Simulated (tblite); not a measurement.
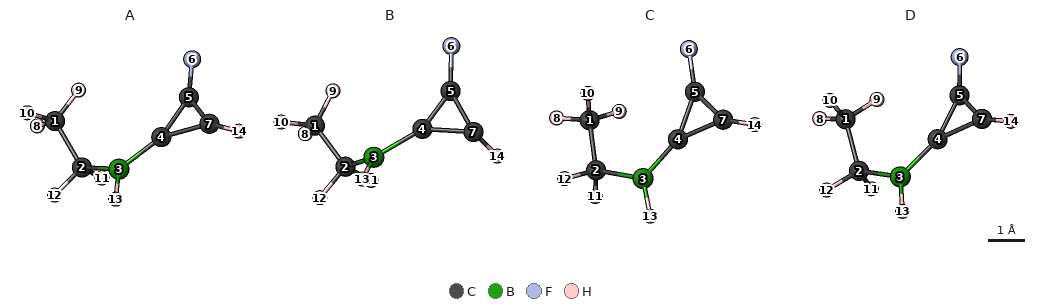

4 geometries from one relaxation of C5H7BF (multiplicity 2), in shuffled order. The picture is a ball-and-stick view, seen at a tilt.

The calculation used GFN2-xTB geometry optimisation, gas phase (tblite 0.8.0). 

Q: Put them in the order of the run, from the start to the converged end.

A: B, A, D, C. They are steps 0, 33, 110, 154, at +26.6 kcal/mol, +3.00 kcal/mol, +0.59 kcal/mol relative to the last. After 154 geometry steps the energy has fallen by 26.6 kcal/mol. The largest moves after the best rigid fit, 1.54 Å, are those of H10 and H13. Largest moves by element: H 1.54 Å, B 0.73 Å, F 0.65 Å, C 0.46 Å. Some distances before and after: C5–C7 1.479 → 1.329 Å, B3–C4 1.573 → 1.482 Å, C4–C5 1.338 → 1.418 Å, C5–F6 1.357 → 1.308 Å. Among the angles between lasting bonds that change: C4–C7–H14 117.2° → 149.7°, C5–C7–H14 119.9° → 150.2°, B3–C4–C7 143.9° → 152.2°. Groups turn about C2–B3 by about 70°, B3–C4 by about 50°. The run took 0.67 s on 1 thread of Arm Neoverse V2, on a shared host.
